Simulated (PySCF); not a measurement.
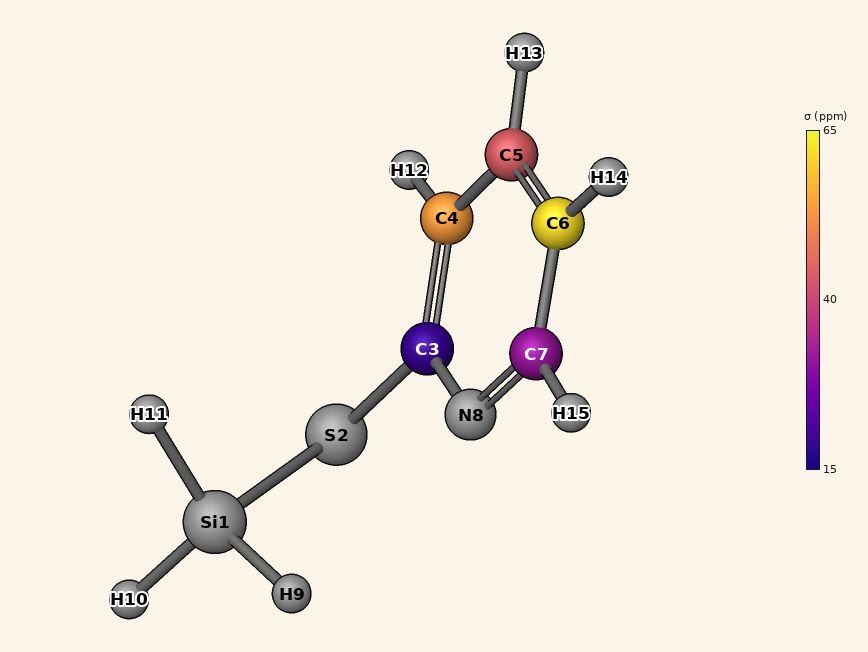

Atoms are coloured by their isotropic NMR shieldings (C only, the others grey). Geometry: an image of a reaction path computed with GFN2-xTB, not a minimum. Level of theory: GIAO PBE0/pcSseg-1 NMR shielding, non-relativistic, gas phase (PySCF 2.14.0).

> Which C atom is the most shielded (lowest chemical shift)?

C6 (61.9 ppm).

> Which C atom is the least shielded (highest chemical shift)?

C3 (19.2 ppm).

> How wide is the range of C shifts?

42.7 ppm.

Give the isotropic NMR shieldings of the C atoms atom by atom.

```
atom  σ (ppm)
  C3     19.2
  C4     53.7
  C5     44.2
  C6     61.9
  C7     31.6
```

Cost: the PBE0/pcSseg-1 NMR shielding run behind this (15 atoms in its input) needed 19 s of wall time on one thread of Arm Neoverse V2, with a peak memory of 0.83 GiB. The host was shared, so the time is rough.
